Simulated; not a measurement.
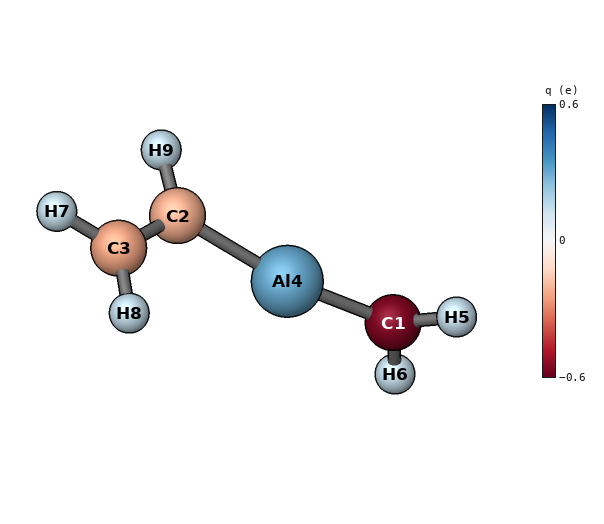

Atoms are coloured by their Mulliken charges. Computed geometry: PBE0-D4/def2-TZVP optimisation. No frequency run is at hand to confirm it as a minimum. Properties computed with RKS PBE0-D4/def2-TZVP.

Give the Mulliken charges atom by atom.

```tsv
atom	value (e)
C1	−0.55
C2	−0.22
C3	−0.23
Al4	0.30
H5	0.14
H6	0.14
H7	0.14
H8	0.14
H9	0.14
```

Mulliken values depend strongly on the basis set and can even reverse the polarity of a bond.

Timing: the PBE0-D4/def2-TZVP run behind this (9 atoms in its input) needed 29 s on 2 threads of Arm Neoverse V2. The host was shared, and the program was a development build.
